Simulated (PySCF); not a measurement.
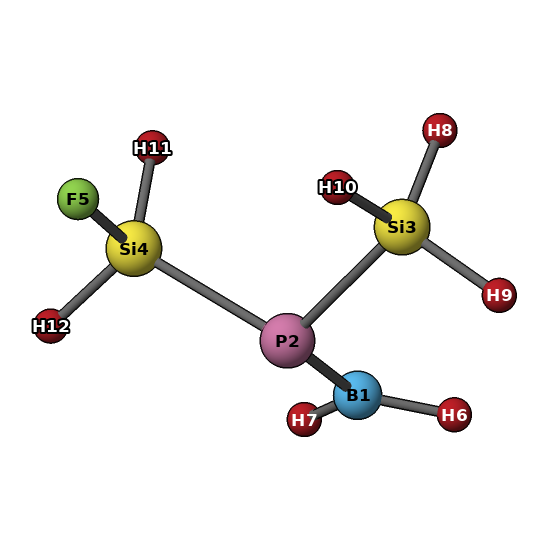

The questions are on isotropic NMR shieldings of the H atoms. Computed geometry: GFN2-xTB optimisation. No frequency run is at hand to confirm it as a minimum. Method: GIAO PBE0/pcSseg-1 NMR shielding, non-relativistic, gas phase (PySCF 2.14.0).

List the isotropic NMR shieldings of the H atoms.

| atom | σ (ppm) |
| --- | --- |
| H6 | 23.70 |
| H7 | 23.72 |
| H8 | 27.21 |
| H9 | 27.08 |
| H10 | 27.31 |
| H11 | 25.86 |
| H12 | 25.78 |

The geometry is semi-empirical. Around B, P, Si such bond lengths and angles can be off by a tenth of an ångström or more and by several degrees, and values that hang on the shape move with them.

Run time: the PBE0/pcSseg-1 NMR shielding run behind this (12 atoms in its input) took 7.7 s of wall time on one thread of AMD EPYC 9R45, with a peak memory of 0.7 GiB. The host was shared, so the time is rough.
